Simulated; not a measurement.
C₅H₉FOSi (SMILES C[C@]1(O[SiH2]F)C=CC1)

```json
{"atom": "C", "x (Å)": "-2.0746", "y (Å)": "0.5342", "z (Å)": "2.0107"}
{"atom": "C", "x (Å)": "-0.8995", "y (Å)": "0.8960", "z (Å)": "1.1151"}
{"atom": "C", "x (Å)": "0.2000", "y (Å)": "1.7502", "z (Å)": "1.7491"}
{"atom": "C", "x (Å)": "-0.0420", "y (Å)": "2.8089", "z (Å)": "0.9431"}
{"atom": "C", "x (Å)": "-1.1317", "y (Å)": "2.1235", "z (Å)": "0.1418"}
{"atom": "F", "x (Å)": "1.0324", "y (Å)": "0.4335", "z (Å)": "-1.6637"}
{"atom": "O", "x (Å)": "-0.4741", "y (Å)": "-0.3105", "z (Å)": "0.4707"}
{"atom": "Si", "x (Å)": "0.9724", "y (Å)": "-0.5215", "z (Å)": "-0.3276"}
{"atom": "H", "x (Å)": "-2.4826", "y (Å)": "1.4350", "z (Å)": "2.5085"}
{"atom": "H", "x (Å)": "-1.7531", "y (Å)": "-0.1877", "z (Å)": "2.7879"}
{"atom": "H", "x (Å)": "-2.8747", "y (Å)": "0.0590", "z (Å)": "1.4084"}
{"atom": "H", "x (Å)": "2.1609", "y (Å)": "-0.1589", "z (Å)": "0.5082"}
{"atom": "H", "x (Å)": "0.9678", "y (Å)": "-1.9481", "z (Å)": "-0.7659"}
{"atom": "H", "x (Å)": "0.8904", "y (Å)": "1.5613", "z (Å)": "2.5863"}
{"atom": "H", "x (Å)": "0.3736", "y (Å)": "3.8281", "z (Å)": "0.8947"}
{"atom": "H", "x (Å)": "-2.1434", "y (Å)": "2.5819", "z (Å)": "0.1813"}
{"atom": "H", "x (Å)": "-0.8747", "y (Å)": "1.8949", "z (Å)": "-0.9123"}
```

Geometry: PBE-D3(BJ)/def2-SVP.

All numbers below come from an electronic-structure code, isolated molecule in a Gaussian basis; Kohn-Sham density functional theory, functional PBE0.

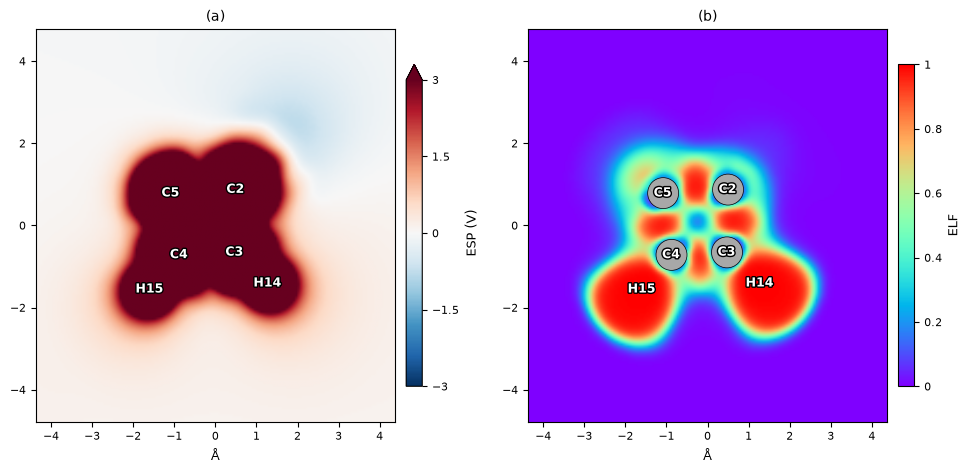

Figure 1. (a) electrostatic potential; (b) ELF on the plane of atoms C4, C3 and H14. Grey discs cover the atomic cores in the ELF map.

What does the map show?

Answer.
- The plane passes through C and H nuclei.
- C–C (1.35 Å): the ELF peaks at about 0.90 between the atoms, as expected for localised, covalent bonding.
- C–H (1.10 Å): the ELF climbs to about 1 towards the hydrogen, as it does in any bond to H; a covalent bond by its length.
- C–C (1.52 Å): the ELF peaks at about 0.95 between the atoms (a shared electron pair).
- In this plane, outside the dense part of the molecule, the potential is most negative (−0.8 V) near O7, which lies off the plane.

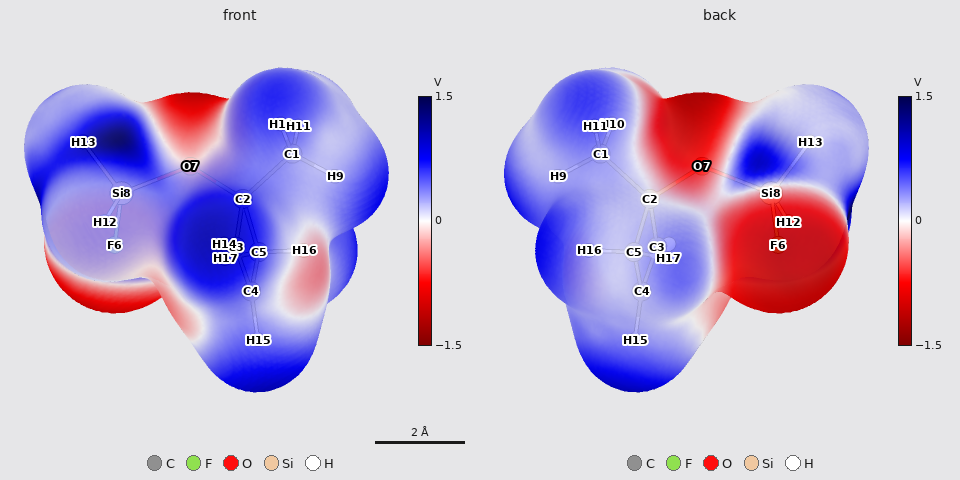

Figure 2. The electrostatic potential painted on the density surface at 0.002 e/bohr³, seen from the front and from behind; the colour scale runs from red (negative) to blue (positive).

Which sites attract a positive test charge, and which a negative one?

Answer. A positive charge is drawn to the negative regions and a negative charge to the positive ones. The most negative region (about −1.1 V) lies over O7, the most positive (about +1.3 V) over Si8. O7 is a likely acceptor of a hydrogen bond.

What dipole moment does the calculation give?

Answer. Its dipole moment is 1.76 D.

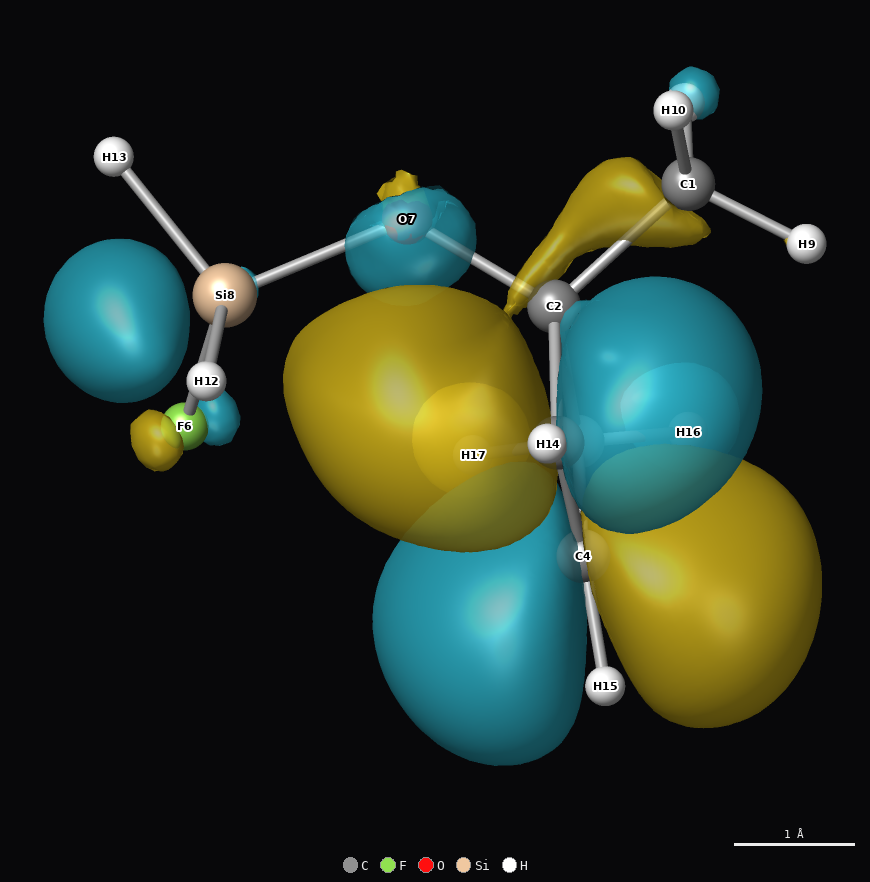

Figure 3. The LUMO at ±0.08 Å⁻³ᐟ² (yellow and cyan are the two phases), seen across its widest extent.

Where does this orbital lie, and at what energy?

Answer. By Hirshfeld shares it lies mainly on C4 (about 35 %), C3 (about 25 %) and Si8 (about 5 %); π-antibonding (π*) across C4–C3. Its energy is −0.37 eV.

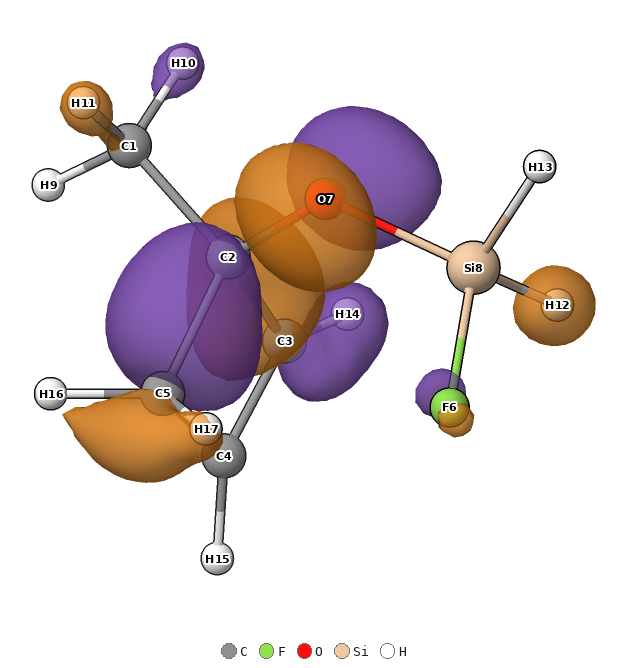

Figure 4. The HOMO−1 at ±0.15 Å⁻³ᐟ² (orange and purple are the two phases), seen at an oblique angle.

Describe this orbital and give its energy.

Answer. By Hirshfeld shares it lies mainly on O7 (about 30 %), C2 (about 15 %), C5 (about 15 %) and C3 (about 10 %). Its energy is −8.30 eV.

Timing: the run behind this (17 atoms in its input) needed 9.3 s of wall time on 4 threads of Arm Neoverse V1. Command: `dft run input.yaml --threads 4 --pin off --max-ram 7830MiB --events-out events.jsonl --progress --plain --runs-dir runs`. The host was shared, so the time is rough. The program was a development build.
